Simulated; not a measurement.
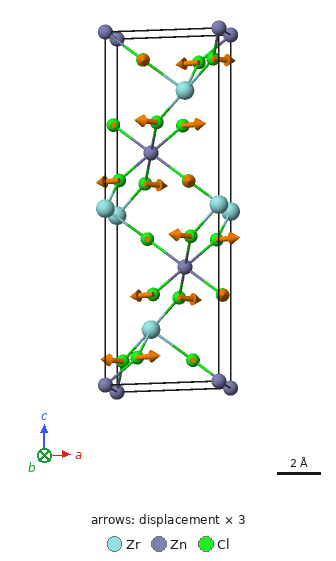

This is a relaxation of crystalline ZrZnCl6 (built on the MgTiF6-148 type type). The starting structure is drawn; orange arrows show the displacements (the part carried along by the change of the cell is left out), magnified 3 times.

The picture is a ball-and-stick view of the conventional cell (3 times the calculation's cell), seen from a free direction. Lengths and directions refer to the drawn axes.

Computed with DFT, PBEsol, plane waves, PAW. (plane-wave cutoff 420 eV; k-point mesh 4 × 4 × 4; occupations fermi dirac; smearing width 0.03 eV; no spin polarisation; cell and atoms relaxed; force threshold 0.01 eV/Å; at most 120 steps)

### Which element moves most?

Chlorine: up to 0.42 Å, against 0.00 Å for zinc.

### What happened in the run?

The largest moves relative to the cell, 0.42 Å, are those of Cl atoms. Zn and Zr stay in place. Cell: a = b 6.536 → 6.168 Å (−5.6 %), c 16.705 → 16.808 Å (+0.6 %). Volume −10.4 %. Among the contacts that change: Cl–Zn 2.346 → 2.446 Å, Cl–Zr 2.474 → 2.462 Å. Among the angles between lasting bonds that change: Zr–Cl–Zn 153.2° → 134.8°. The space group stays R-3 (No. 148). After 5 accepted moves (7 points after the start) the energy has fallen by 55.0 meV per atom. The largest force component goes from 0.7 to 0.0036 eV/Å. Pressure: 1.29 GPa at the start and 0.01 GPa at the end. The line search rejected the trial step at point 3 of the run, counted from 0. The SCF was repeated once at an unchanged geometry on a basis and grid sized afresh for the cell, which shifted the energy by 0.3 meV per atom at most. Cost: 20 s on 4 threads of Arm Neoverse V1, on a shared host, peak memory 0.64 GiB.
